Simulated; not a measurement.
# How fast states decay through CaTiS3, part 2 of 2

A new crystal, CaTiS3: structure, gap and complex bands. It is built by putting S for O in the CaTiO3 structure of space group Imma, with the volume rescaled by atomic radii. The parent structure comes from the Materials Project.

r2SCAN DFT, plane waves, PAW files (the session's first sound run).

So far. Step 2 (Cell and atoms at rest): The largest force component on a free atom ends at 0.0033 eV/Å.

The structure was built from a prototype and need not be the compound's stable phase.

**3. Band edges**

The energy window and the wavevectors of the next steps follow from the band edges, so these are searched first, off the mesh as well.

input.yaml reads:

```yaml
crystal:
  lattice:
    - [-3.3316761312, 4.628486812, 3.3278503444]
    - [3.3316761312, -4.628486812, 3.3278503444]
    - [3.3316761312, 4.628486812, -3.3278503444]
  atoms:
    - { symbol: Ca, position: [0.7232575928, 0.9732575928, 0.75] }
    - { symbol: Ca, position: [0.2767424072, 0.0267424072, 0.25] }
    - { symbol: Ti, position: [0.0, 0.5, 0.5] }
    - { symbol: Ti, position: [0.5, 0.5, 0.0] }
    - { symbol: S, position: [0.6907414825, 0.5, 0.6907414825] }
    - { symbol: S, position: [0.8592348781, 0.6092348781, 0.25] }
    - { symbol: S, position: [0.6907414825, 0.0, 0.1907414825] }
    - { symbol: S, position: [0.3092585175, 0.5, 0.3092585175] }
    - { symbol: S, position: [0.3092585175, 0.0, 0.8092585175] }
    - { symbol: S, position: [0.1407651219, 0.3907651219, 0.75] }
kpoints:
  mp_grid: { grid: [6, 6, 6] }
  band_path: { path: [VBM, CBM], npoints: 30 }
scf:
  occupations: { method: fixed }
hamiltonian:
  xc: r2scan
output:
  eigenvalues: true
  write_potential: true
  write_density: true
  volumetric_format: npy
```

Launch:

```sh
dft run input.yaml --threads 2 --pin off --max-ram 4096MiB --backend cpu --events-out ev --progress --plain --runs-dir out
```

Numbers of over 12 decimals in the logs are rounded to 6 here.

The program printed:

```text
[...]
Crystal: 10 atoms, lattice volume = 205.270 Å³
Basis set: ecut = 500 eV, 5121 PW (Γ), exchange–correlation on 200×200×200 points (64 copies of the dense FFT grid, shifted against one another)
Bands: 50, of which v1, the nominal top of the filled ones, is band 40 counted from 1 (39 counted from 0)
Symmetry: 8 space group operations
[...]
k-points: 46 of 216
[...]
SCF iter   1: F=—  HF=-14104.434172 eV  |F-HF|=—  |Δ(HF+E_count)|=         —  Δρ=1.65e-2  dr2=8.90e-1  dr2_τ=8.74e-2  ethr=1.77e-3  ⟨swp⟩=5.0  Hψ=8428  notcnv=0  defer=307
[...]
SCF iter   9: F=-14104.508157 eV  HF=-14104.508157 eV  |F-HF|=2.87e-10  |Δ(HF+E_count)|=   9.16e-9  Δρ=5.57e-7  dr2=9.39e-10  dr2_τ=1.12e-10  ethr=1.25e-10  ⟨swp⟩=2.3  Hψ=4438  notcnv=0
SCF 1 converged in 9 iterations: F = -14104.508157 eV  dr2 = 9.39e-10
[...]
NSCF: frozen V_eff on 46 k-points
[...]
SCF converged after 9 iterations
Free energy (F): -14104.508157 eV
[...]
Internal energy: -14104.508157 eV  (E = F + TS)
E sigma→0 (E₀):  -14104.508157 eV
Fermi energy:    7.241906 eV
[...]
--- Band table (eV; the first three rows and the last of 46) ---
  k-point 0: bands = [... 36 lower, 6.6530, 6.6998, 7.1969, 7.2419, 7.6435, 7.7001, 8.0642, 8.4255, ... 6 higher]
  k-point 1: bands = [... 36 lower, 6.3843, 6.6943, 6.9202, 6.9721, 7.9712, 7.9821, 8.2207, 8.7068, ... 6 higher]
  k-point 2: bands = [... 36 lower, 6.1169, 6.4201, 6.7085, 6.7696, 8.3539, 8.4337, 8.5315, 8.9772, ... 6 higher]
  k-point 45: bands = [... 36 lower, 5.4041, 6.3095, 6.6697, 7.1469, 7.6680, 8.3972, 8.4395, 9.0212, ... 6 higher]
```

Wall time 62 s (2 threads of Intel Xeon Platinum 8259CL at 2.50GHz (Skylake/Cascade Lake), shared host); peak memory 1.2 GiB.

Numbers from this step:

```yaml
fermi_energy: 7.242 eV
gap_on_the_k_mesh: 0.4016 eV
gap_on_path: 0.4016 eV, by band count; negative where bands overlap
direct_gap_on_path: 0.4016 eV
edge_places_on_path: 0, 0 1/A along the path
```

Levels at VBM (eV): -5.35, -4.23, -4.12, -4.09, -4.05, -3.56, -3.54, -3.52, -3.51, -2.09, -1.36, -1.09, -0.92, -0.84, -0.59, -0.54, -0.04, 0.00, 0.40, 0.46, 0.82, 1.18, 1.63, 2.11, 2.37, 2.46, 3.84, 4.24.

The searched edges give 0.402 eV, as on the mesh.

**4. Complex bands**

This step: r2SCAN DFT, plane waves, PAW files; complex bands by layer matching along the plane's normal.

The same crystal is laid in a cell whose first two vectors span the (010) plane (indices of the standard conventional cell, whose axes can be ordered otherwise than in the bulk input). At fixed energy and wavevector in the plane the solver finds all kz, real and complex. A few wavevectors are listed, (0, 0) and (0.5, 0) in units of the plane's reciprocal vectors; the slowest state needn't be among them.

input.yaml reads:

```yaml
crystal:
  lattice:
    - [6.655700689, 0.0, 0.0]
    - [0.0, 6.663352262, 0.0]
    - [3.327850344, 3.331676131, 4.628486812]
  atoms:
    - { symbol: Ca, position: [0.2232575928, 0.25, 0.5] }
    - { symbol: Ca, position: [0.7767424072, 0.75, 0.5] }
    - { symbol: Ti, position: [0.0, 0.5, 0.0] }
    - { symbol: Ti, position: [0.5, 0.0, 0.0] }
    - { symbol: S, position: [0.8092585175, 0.8092585175, 0.881482965] }
    - { symbol: S, position: [0.3592348781, 0.75, 0.5] }
    - { symbol: S, position: [0.8092585175, 0.3092585175, 0.881482965] }
    - { symbol: S, position: [0.1907414825, 0.1907414825, 0.118517035] }
    - { symbol: S, position: [0.1907414825, 0.6907414825, 0.118517035] }
    - { symbol: S, position: [0.6407651219, 0.25, 0.5] }
kpoints:
  mp_grid: { grid: [6, 6, 6] }
scf:
  occupations: { method: fixed }
hamiltonian:
  xc: r2scan
output:
  eigenvalues: true
  transmission:
    leads: [[0, 0]]
    kpoints: [[0.0, 0.0], [0.5, 0.0]]
    e_range: [-1.0, 1.4]
    de: 0.05
```

The program printed:

```text
[...]
Crystal: 10 atoms, lattice volume = 205.270 Å³
Basis set: ecut = 500 eV, 5121 PW (Γ), exchange–correlation on 200×200×200 points (64 copies of the dense FFT grid, shifted against one another)
Bands: 50, of which v1, the nominal top of the filled ones, is band 40 counted from 1 (39 counted from 0)
Symmetry: 8 space group operations
[...]
k-points: 46 of 216
[...]
SCF iter   1: F=—  HF=-14104.434166 eV  |F-HF|=—  |Δ(HF+E_count)|=         —  Δρ=1.65e-2  dr2=8.90e-1  dr2_τ=8.74e-2  ethr=1.77e-3  ⟨swp⟩=5.0  Hψ=8426  notcnv=0  defer=308
[...]
SCF iter   9: F=-14104.508157 eV  HF=-14104.508157 eV  |F-HF|=2.18e-10  |Δ(HF+E_count)|=   1.01e-8  Δρ=5.57e-7  dr2=9.01e-10  dr2_τ=1.25e-10  ethr=1.25e-10  ⟨swp⟩=2.3  Hψ=4403  notcnv=0
SCF 1 converged in 9 iterations: F = -14104.508157 eV  dr2 = 9.01e-10
[...]
transmission: 7 of 14 steps passed
transmission: 14 of 14 steps passed
SCF converged after 9 iterations
Free energy (F): -14104.508157 eV
[...]
Internal energy: -14104.508157 eV  (E = F + TS)
E sigma→0 (E₀):  -14104.508157 eV
Fermi energy:    7.241907 eV
[...]
--- Band table (eV; the first three rows and the last of 46) ---
  k-point 0: bands = [... 36 lower, 6.6530, 6.6998, 7.1969, 7.2419, 7.6435, 7.7001, 8.0642, 8.4255, ... 6 higher]
  k-point 1: bands = [... 36 lower, 6.4005, 6.7330, 6.7361, 7.1810, 7.6806, 8.0868, 8.5075, 8.6795, ... 6 higher]
  k-point 2: bands = [... 36 lower, 6.2599, 6.2951, 6.6936, 7.1538, 7.6834, 8.4331, 8.5149, 8.9978, ... 6 higher]
  k-point 45: bands = [... 36 lower, 6.0924, 6.2263, 6.2935, 6.5225, 8.2568, 8.6246, 8.6830, 8.8064, ... 6 higher]
--- Transmission ---
  basis      : 465 plane waves across, 7 finite elements along
  points     : 2, as listed
  energies   : 49 from -1.000000 to 1.400000 eV about the Fermi level, 0.050000 eV apart; the leads are filled to 0.200789 eV, and channels, transmission and decay are at 0.200000 eV
  crystal 0  : S6Ti2Ca2, at the sites [0, 0], period 4.6285 Å: whole cells are its period
    offset         : up to 0.0000 Å between an atom of the period and one for which it stands
    channels       : 0.000000e0 a spin
    conductance    : none, the energies end too early or step too widely for 300 K: set another output.transmission.e_range or a lower de, or, where they end at an eighth of basis.ecutwfc, a higher one
    slowest decay  : 0.0891 /Å at (0.0000, 0.0000)
```

Elapsed: 3.5 min, on 2 threads; peak memory 2.5 GiB; 6.9 min of CPU time.

Numbers from this step:

| Property | Result |
| --- | --- |
| level to which the leads are filled | 0.2008 eV from the Fermi level |
| decay constant at the filling level, zone centre | 0.0891 Å⁻¹ |
| decay constant at the filling level, slowest listed point | 0.0891 Å⁻¹ |

K parallel (0, 0); values up to 1.5 1/Å, a degenerate pair printed once or twice; energies at which all values exceed this have no row. Table of Im kz of the slowest decaying states by energy, zero at the highest filled level on the SCF mesh:

| energy (eV) | decay 1 (Å⁻¹) | decay 2 (Å⁻¹) | decay 3 (Å⁻¹) | decay 4 (Å⁻¹) |
| --- | --- | --- | --- | --- |
| -1.000 | 0.0249 | 0.0818 | 0.134 | 0.385 |
| -0.800 | 0.0543 | 0.178 | 0.198 | 0.489 |
| -0.600 | 0.0940 | 0.216 | 0.227 | 0.240 |
| -0.400 | 0.0964 | 0.131 | 0.229 | 0.230 |
| -0.200 | 0.159 | 0.161 | 0.233 | 0.292 |
| 0.000 | 0.00589 | 0.0411 | 0.160 | 0.201 |
| 0.200 | 0.0891 | 0.137 | 0.158 | 0.228 |
| 0.400 | 0.0360 | 0.0717 | 0.112 | 0.156 |
| 0.600 | 0.118 | 0.125 | 0.205 | 0.236 |
| 0.800 | 0.0428 | 0.113 | 0.183 | 0.275 |
| 1.000 | 0.091 | 0.146 | 0.272 | 0.29 |
| 1.200 | 0.295 | 0.400 | 0.657 | 0.668 |
| 1.400 | 0.115 | 0.289 | 0.567 | 0.637 |

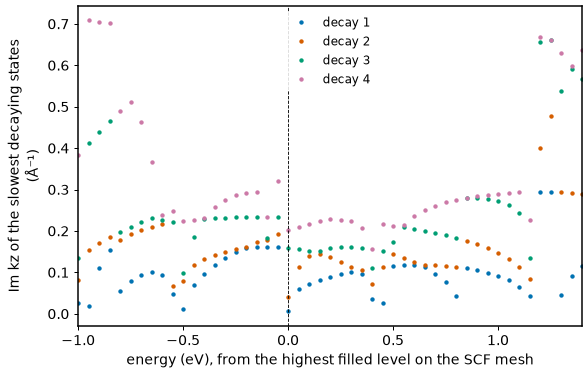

Im kz of the slowest decaying states against energy.

K parallel (0, 0). Table of Re kz of states that move upwards by energy, zero at the highest filled level on the SCF mesh:

| energy (eV) | channel 1 (Å⁻¹) | channel 2 (Å⁻¹) | channel 3 (Å⁻¹) | channel 4 (Å⁻¹) | channel 5 (Å⁻¹) |
| --- | --- | --- | --- | --- | --- |
| -1.000 | -0.466 | -0.244 | -0.132 | - | - |
| -0.800 | -0.413 | -0.207 | -0.197 | 0.0597 | - |
| -0.600 | -0.341 | -0.170 | -0.0372 | 0.145 | - |
| -0.400 | -0.129 | - | - | - | - |
| -0.200 | -0.0809 | - | - | - | - |
| 0.000 | - | - | - | - | - |
| 0.200 | - | - | - | - | - |
| 0.400 | - | - | - | - | - |
| 0.600 | 0.123 | - | - | - | - |
| 0.800 | 0.209 | - | - | - | - |
| 1.000 | 0.131 | 0.289 | - | - | - |
| 1.200 | -0.657 | -0.435 | 0.0319 | 0.204 | 0.386 |
| 1.400 | -0.251 | 0.133 | 0.270 | - | - |

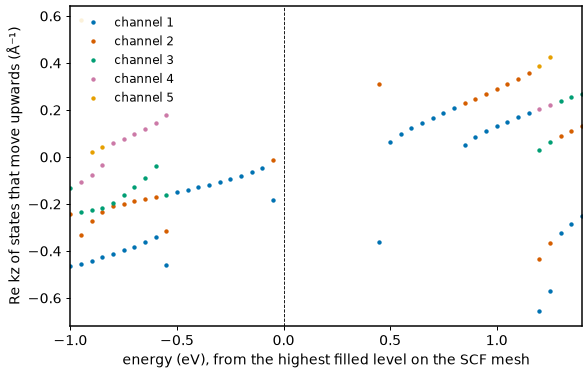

Re kz of states that move upwards, plotted against energy.

K parallel (0.5, 0); values up to 1.5 1/Å, a degenerate pair printed once or twice; energies at which all values exceed this have no row. Table of Im kz of the slowest decaying states by energy, zero at the highest filled level on the SCF mesh:

| energy (eV) | decay 1 (Å⁻¹) | decay 2 (Å⁻¹) | decay 3 (Å⁻¹) | decay 4 (Å⁻¹) |
| --- | --- | --- | --- | --- |
| -1.0000 | 0.142 | 0.542 | 0.763 | 0.768 |
| -0.7500 | 0.117 | 0.146 | 0.185 | 0.488 |
| -0.5000 | 0.237 | 0.305 | 0.405 | 0.433 |
| -0.2500 | 0.0753 | 0.264 | 0.344 | 0.437 |
| 0.0000 | 0.155 | 0.289 | 0.319 | 0.473 |
| 0.2500 | 0.194 | 0.306 | 0.310 | 0.472 |
| 0.5000 | 0.218 | 0.297 | 0.336 | 0.456 |
| 0.7500 | 0.238 | 0.290 | 0.389 | 0.419 |
| 1.0000 | 0.294 | 0.304 | 0.332 | 0.549 |
| 1.2500 | 0.216 | 0.240 | 0.513 | 0.722 |

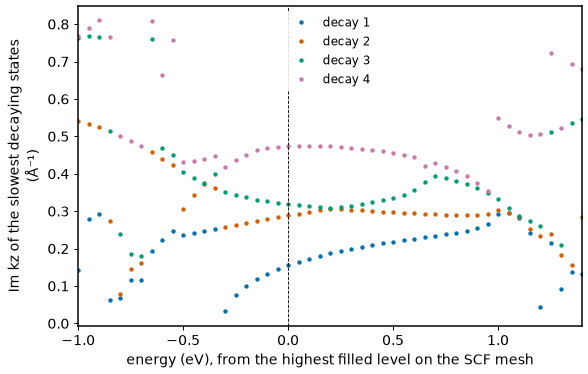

Im kz of the slowest decaying states against energy.

At the listed wavevectors the last open channel is at -0.05 eV and the next at +0.45 eV on the grid. At +0.20 eV, the grid energy nearest the filling level (the middle of the gap on the SCF mesh), the slowest state at the listed wavevectors decays with κ = 0.0891 Å⁻¹, its amplitude falling by e over 11 Å. Through 1 nm of this crystal that state's transmission falls by exp(−2 × 0.0891 Å⁻¹ × 10 Å) = 0.17.

**5. A repeat with changed settings**

This step: r2SCAN DFT, plane waves, PAW files; complex bands by layer matching along the plane's normal; changed: output.transmission.kpoints = [[0, 0]], output.transmission.kmesh = [4, 4], scf.max_iter = 50.

This run repeats an earlier one, its twin (the complex run, plane (010)), with three settings changed (output.transmission.kpoints, scf.max_iter, output.transmission.kmesh; files written aside). The setting was drawn as a possible misstep, on purpose.

input.yaml, as its differences from that of step 4:

```diff
@@ -20,2 +20,3 @@
   occupations: { method: fixed }
+  max_iter: 50
 hamiltonian:
@@ -26,4 +27,5 @@
     leads: [[0, 0]]
-    kpoints: [[0.0, 0.0], [0.5, 0.0]]
+    kpoints: [[0, 0]]
     e_range: [-1.0, 1.4]
     de: 0.05
+    kmesh: [4, 4]
```

The program printed:

```text
Error: inconsistent input (output.transmission.kmesh, output.transmission.kpoints): both name the wavevectors across the current: give one
```

The job ended after 0.21 s (2 threads; peak memory 0.11 GiB).

The program refused the input before any cycle.

The program's message: “Error: inconsistent input (output.transmission.kmesh, output.transmission.kpoints): both name the wavevectors across the current: give one”

The change that led to it: output.transmission.kpoints = [[0, 0]] and output.transmission.kmesh = [4, 4].

**6. What came out**

| Item | Value |
| --- | --- |
| band gap | 0.402 eV |
| least decay constant at mid-gap, normal to (010) | 0.0891 Å⁻¹ |

What this shows: With r2SCAN, the slowest decay at the wavevectors tried is κ = 0.0891 Å⁻¹, normal to (010). Through such a film the transmission near mid-gap falls as exp(−2κd), a factor of ten every 13 Å. A free electron under a barrier of half the gap would need a mass of 0.15 mₑ to decay at this rate. The compound is made up by substitution; its stability against other phases and against distortions of the cell's symmetry was not tested. r2SCAN still narrows gaps, if less than LDA and GGA do, so real decay constants are likely larger.

[Logs are printed without paths, hosts, clocks, repeated set-up lines and the standing remarks that a program may print on its own settings, such as how far it seeks lower states.]

[Hosts, paths, dates, database ids (printed as entryN), source tags and the programs' standing remarks are cut or masked in the printed files.]

[New means built here by substitution; the compound itself may be known and measured.]
